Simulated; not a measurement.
# Counting the atoms in a cell of Y

Y in the orthorhombic space group Cmcm, with a = 3.434 Å, b = 12.821 Å and c = 5.381 Å. This is the relaxed structure, by LDA.

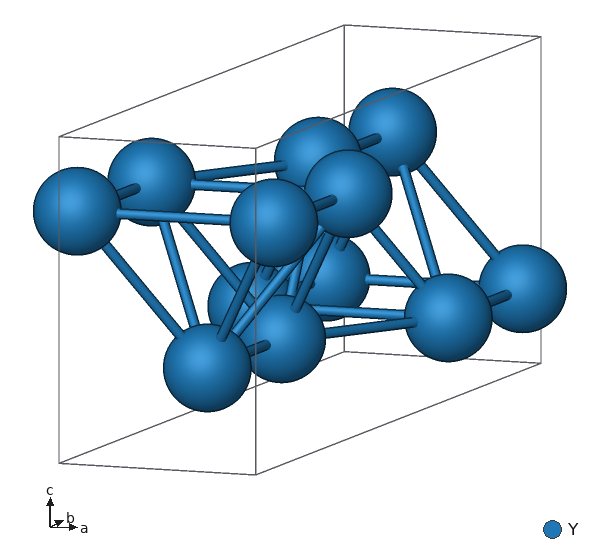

The picture shows more atoms than one cell owns: a corner is shared by eight cells, an edge by four and a face by two. That gives:

| element | place | drawn | share of each | atoms |
| --- | --- | --- | --- | --- |
| Y | on a face | 8 | 1/2 | 4 |
| Y | inside | 4 | 1 | 4 |

So the cell holds 8 Y.

Its volume is 236.95 Å³ and the atoms in it weigh 711.25 u, so the density is 711.25 × 1.6605 / 236.95 = 4.98 g/cm³.

This arrangement was built for the calculation; it isn't taken from a measured crystal.

Run time: 52 s on 8 threads of Intel Xeon at 2.70GHz, shared host (cell relaxation, LDA, Y, 4 atoms, k-mesh 12×8×8, cutoff 420 eV).
